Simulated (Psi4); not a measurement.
# C4H4N2 (SMILES c1cnccn1): HF/3-21G

Aim: the energy change on altering one bond length of C4H4N2 at HF/3-21G, from 2 runs. Input form: an ASE script.

The results are computed with Psi4 1.11.

**1. Starting point**

The species is C4H4N2 (10 atoms), meant as a singlet with charge 0. As SMILES, `c1cnccn1`. The shape is that of a PBE0-D4/def2-TZVP optimisation.

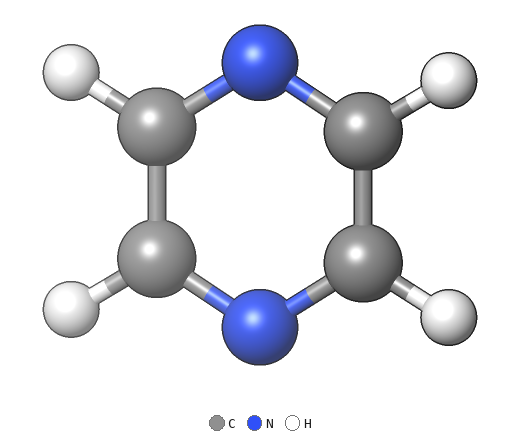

The structure, seen from a chosen angle (carbon grey, nitrogen blue, hydrogen white).

**2. The energy at HF/3-21G**

The input, run.py:

```python
import numpy as np
from ase.calculators.psi4 import Psi4
from ase import Atoms

a = Atoms(['C', 'C', 'N', 'C', 'C', 'N', 'H', 'H', 'H', 'H'], positions=[
    [0.476600, -0.947700, -0.800200],
    [-0.498600, -1.217100, 0.150600],
    [-0.972600, -0.276100, 0.956700],
    [-0.460000, 0.937500, 0.800700],
    [0.515200, 1.206900, -0.150000],
    [0.989300, 0.265900, -0.956100],
    [0.851400, -1.732600, -1.450700],
    [-0.905400, -2.218000, 0.262200],
    [-0.834800, 1.722400, 1.451200],
    [0.922000, 2.207800, -0.261700],
])
calc = Psi4(atoms=a, method='scf', basis='3-21G', memory='1600MB', num_threads=1, charge=0, multiplicity=1, label='psi4-calc')
calc.psi4.set_options({'puream': True, 'e_convergence': 1e-09, 'd_convergence': 1e-08, 'scf_type': 'pk'})
a.calc = calc

print(f'energy: {a.get_potential_energy():.6f} eV')
```

Command:

```
$ python run.py
```

psi4-calc.dat, shortened:

```text
[...]
  Running in c1 symmetry.
[...]
  Nuclear repulsion =  209.929167612492250
[...]
  Multiplicity = 1
[...]
  Nalpha       = 21
  Nbeta        = 21
[...]
    Number of basis functions: 62
[...]
   @RHF iter   1:  -261.14528994928935   -5.35131e-01   4.41540e-03 ADIIS/DIIS
[...]
   @RHF iter  11:  -261.19571586148669   -4.54747e-13   1.20380e-09 DIIS
[...]
    Orbital Energies [Eh]
    ---------------------
    Doubly Occupied:
       1A    -15.525429     2A    -15.524680     3A    -11.235793
       4A    -11.235535     5A    -11.235442     6A    -11.234978
       7A     -1.337285     8A     -1.243021     9A     -1.063527
      10A     -0.908840    11A     -0.894928    12A     -0.738442
      13A     -0.714286    14A     -0.677056    15A     -0.621778
      16A     -0.587510    17A     -0.550051    18A     -0.490530
      19A     -0.440545    20A     -0.396210    21A     -0.373214
[...]
  @RHF Final Energy:  -261.19571586148669
   => Energetics <=
    Nuclear Repulsion Energy =            209.9291676124922503
    One-Electron Energy =                -768.1916053600622263
    Two-Electron Energy =                 297.0667218860832577
    Total Energy =                       -261.1957158614866898
[...]
 Multipole Moments:
 ------------------------------------------------------------------------------------
     Multipole            Electronic (a.u.)      Nuclear  (a.u.)        Total (a.u.)
 ------------------------------------------------------------------------------------
 L = 1.  Multiply by 2.5417464519 to convert [e a0] to [Debye]
 Dipole X            :          0.0000075           -0.0000658           -0.0000583
 Dipole Y            :         -0.0000455           -0.0000000           -0.0000455
 Dipole Z            :          0.0000545           -0.0001219           -0.0000674
 Magnitude           :                                                    0.0001001
[...]
```

On the terminal:

```text
energy: -7107.497452 eV
```

Run time: 1.7 s. Hardware: 1 thread of Intel Xeon Platinum 8488C (Sapphire Rapids), shared host; peak memory 0.22 GiB.

**3. The distorted shape: energy and gradient at HF/3-21G**

The input, c4h4n2.xyz:

```xyz
10
C4H4N2
C      0.026840    -0.005821    -0.019601
C     -0.948360    -0.275221     0.931199
N     -1.422360     0.665779     1.737299
C     -0.909760     1.879379     1.581299
C      0.065440     2.148779     0.630599
N      0.539540     1.207779    -0.175501
H      0.851400    -1.732600    -1.450700
H     -1.355160    -1.276121     1.042799
H     -1.284560     2.664279     2.231799
H      0.472240     3.149679     0.518899
```

The input, c4h4n2_ase.py:

```python
import numpy as np
from ase.calculators.psi4 import Psi4
from ase.io import read

mol = read('c4h4n2.xyz')
calc = Psi4(atoms=mol, method='scf', basis='3-21G', memory='1600MB', num_threads=1, charge=0, multiplicity=1, label='psi4-calc', reference='rhf')
calc.psi4.set_options({'puream': True, 'e_convergence': 1e-09, 'd_convergence': 1e-08, 'scf_type': 'pk'})
mol.calc = calc

forces = mol.get_forces()
print(f'energy: {mol.get_potential_energy():.6f} eV')
print('forces / eV A^-1')
print(np.round(forces, 5))
```

Command:

```
$ python c4h4n2_ase.py
```

psi4-calc.dat:

```text
[...]
  Running in c1 symmetry.
[...]
  Nuclear repulsion =  206.276670828525766
[...]
  Multiplicity = 1
[...]
  Nalpha       = 21
  Nbeta        = 21
[...]
    Number of basis functions: 62
[...]
   @RHF iter   1:  -260.91159888439228   -6.81069e-01   4.34586e-03 DIIS/ADIIS
[...]
   @RHF iter  14:  -260.96850946317079   -4.43379e-12   8.17419e-09 DIIS
[...]
    Orbital Energies [Eh]
    ---------------------
    Doubly Occupied:
       1A    -15.555064     2A    -15.547276     3A    -11.306732
       4A    -11.259054     5A    -11.258118     6A    -11.251250
       7A     -1.359492     8A     -1.264090     9A     -1.074932
      10A     -0.923429    11A     -0.898284    12A     -0.740571
      13A     -0.732350    14A     -0.667119    15A     -0.606250
      16A     -0.598487    17A     -0.508261    18A     -0.460743
      19A     -0.448791    20A     -0.388448    21A     -0.335991
[...]
  @RHF Final Energy:  -260.96850946317079
   => Energetics <=
    Nuclear Repulsion Energy =            206.2766708285257664
    One-Electron Energy =                -760.1208940668783498
    Two-Electron Energy =                 292.8757137751817936
    Total Energy =                       -260.9685094631707898
[...]
 Multipole Moments:
 ------------------------------------------------------------------------------------
     Multipole            Electronic (a.u.)      Nuclear  (a.u.)        Total (a.u.)
 ------------------------------------------------------------------------------------
 L = 1.  Multiply by 2.5417464519 to convert [e a0] to [Debye]
 Dipole X            :         -0.6112423            0.4003665           -0.2108757
 Dipole Y            :          1.3425543           -0.8385779            0.5039764
 Dipole Z            :          1.0809950           -0.6951083            0.3858867
 Magnitude           :                                                    0.6688567
[...]
  -Total Gradient:
     Atom            X                  Y                   Z
    ------   -----------------  -----------------  -----------------
       1       -0.028493602634     0.005494184471     0.032066584322
       2        0.004612325308     0.048948732866     0.010785458395
       3       -0.009485652067    -0.006925661988     0.007890876742
       4        0.001979102874    -0.020185139518    -0.008620610397
       5       -0.001146067286    -0.028648524245    -0.007940889790
       6        0.012341250761     0.047570440701     0.002140291002
       7        0.026804594109    -0.053480212694    -0.045671078479
       8       -0.006494261491    -0.013013080274     0.002734352741
       9       -0.005575492789     0.008234783595     0.008580534497
      10        0.005457803214     0.012004477086    -0.001965519034
[...]
```

On the terminal:

```text
energy: -7101.314851 eV
forces / eV A^-1
[[ 1.4652  -0.28252 -1.64893]
 [-0.23718 -2.51705 -0.55461]
 [ 0.48777  0.35613 -0.40577]
 [-0.10177  1.03796  0.44329]
 [ 0.05893  1.47317  0.40834]
 [-0.63461 -2.44617 -0.11006]
 [-1.37835  2.75006  2.3485 ]
 [ 0.33395  0.66916 -0.14061]
 [ 0.2867  -0.42345 -0.44123]
 [-0.28065 -0.6173   0.10107]]
```

Run time: 2.3 s. Hardware: 1 thread of Intel Xeon Platinum 8488C (Sapphire Rapids), shared host; peak memory 0.22 GiB.

**4. What came out**

Level: HF/3-21G.

```
                                                         quantity          value
                                        first shape: total energy  -261.19572 Eh
                                       first shape: dipole moment         0.00 D
                                         first shape: HOMO energy      -10.16 eV
                                         first shape: LUMO energy        2.84 eV
                                       first shape: HOMO–LUMO gap       13.00 eV
                                    distorted shape: total energy  -260.96851 Eh
                                   distorted shape: dipole moment         1.70 D
                                     distorted shape: HOMO energy       -9.14 eV
                                     distorted shape: LUMO energy        0.20 eV
                                   distorted shape: HOMO–LUMO gap        9.35 eV
                        distorted shape: largest force on an atom     3.870 eV/Å
energy change with the C1–H7 bond stretched from 1.086 to 2.389 Å       6.183 eV
```

In words: One bond (distorted shape) is far stretched, which a spin-restricted single reference describes badly; a broken-symmetry solution may lie lower. With the C1–H7 bond stretched from 1.086 to 2.389 Å the energy rises by 6.18 eV (143 kcal/mol). The first shape isn't relaxed at this level, so the change isn't measured from a minimum. A restricted reference can't describe the breaking bond well at this length.
